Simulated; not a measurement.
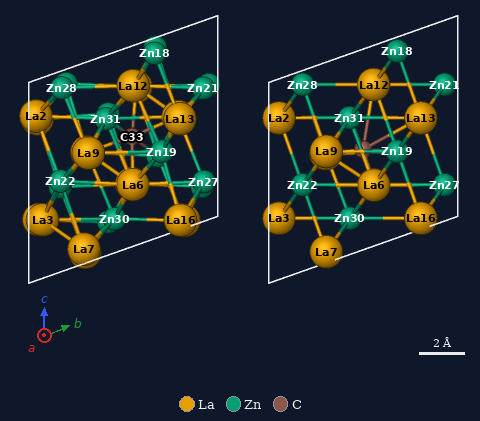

Two geometries of a defect cell of composition La16Zn16C, drawn at one scale. One is the start of a relaxation, the other its converged end. Style: ball-and-stick. Shown: the cell of the calculation, reduced to other axes (origin shifted), along the a axis. Lengths and directions refer to the drawn axes.

Method: DFT PBEsol, scalar-relativistic, plane waves, PAW. Set-up: plane-wave cutoff 420 eV; k-point mesh 3 × 3 × 3; occupations gaussian; smearing width 0.05 eV; no spin polarisation; atoms relaxed in a fixed cell; force threshold 0.03 eV/Å; at most 40 steps.

**Which geometry has the lower energy?**

The left one is the relaxed one. Atoms near the defect were shaken at random by about 0.05 Å in each direction, so part of the fall in energy undoes that. After 9 geometry steps the energy has fallen by 1.436 eV per cell of the calculation. The largest force component goes from 3.2 to 0.0076 eV/Å. The forces were under the threshold at step 7, but the run went on from there. The C atom moves most: 0.70 Å along [−1 1 1]. By element the largest moves are C 0.70 Å, Zn 0.29 Å, La 0.23 Å. The cell doesn't change. Some distances before and after: C–La 3.244 → 2.542 Å, La–La 3.694 → 3.235 Å, La–La 3.694 → 3.284 Å, C–La 2.101 → 2.497 Å. Bond angles that change, for instance: Zn–C–Zn 131.6° → 178.1°, La–C–La 118.7° → 91.7°, La–C–Zn 68.9° → 90.7°.

Cost: the PBEsol relaxation behind this (33 atoms in its input) took 10 min of wall time on 8 threads of AMD EPYC 7R43 (Zen 3), with a peak memory of 7.2 GiB. Launch command: `dft run input.yaml --threads 8 --pin off --max-ram 14336MiB --backend cpu --events-out ev --progress --plain --runs-dir out`. The host was shared, and the program was a development build.
